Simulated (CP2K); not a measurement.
# Propanal: O 1s absorption

The O K edge of one free molecule of propanal (C₃H₆O), computed by linear-response time-dependent DFT in CP2K (PBE with 45 % exact exchange, aug-cc-pVDZ basis) at a relaxed geometry; the core level is corrected by the GW2X method. Each line is drawn as a Gaussian of 0.4 eV full width. The dashed line marks the ionisation threshold.

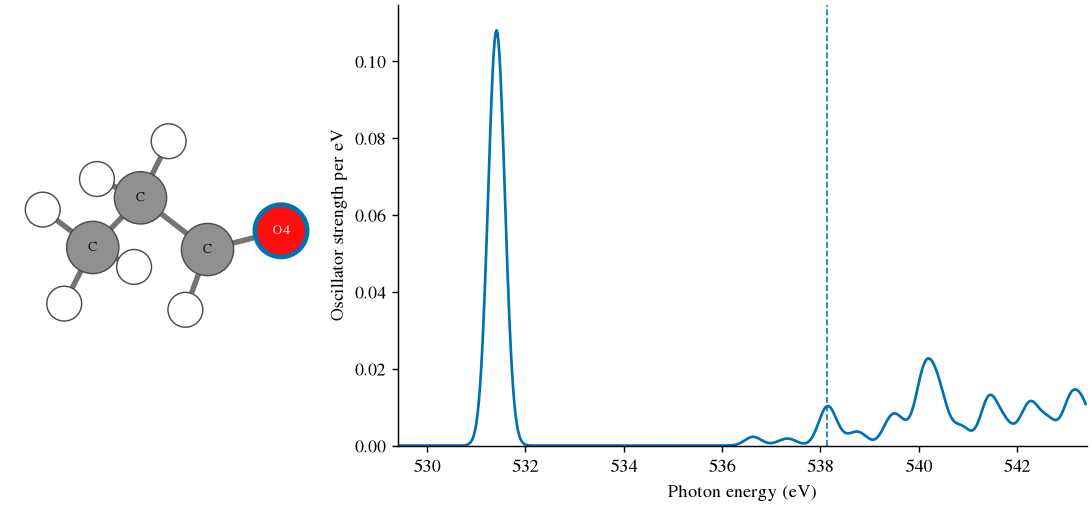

The first maximum lies at 531.4 eV, 6.7 eV below the threshold at 538.1 eV. Measured lines are widened by vibrations, which aren't included, and lines and thresholds may lie up to about 3 eV away. Above the threshold the continuum is cut into single lines by the finite basis, so their positions mean little.

Measured cost: 16 s on 2 threads of Arm Neoverse V1, shared host (CP2K, core-level spectrum, PBEh(45%), all-electron, C3H6O, 10 atoms, basis aug-cc-pVDZ).
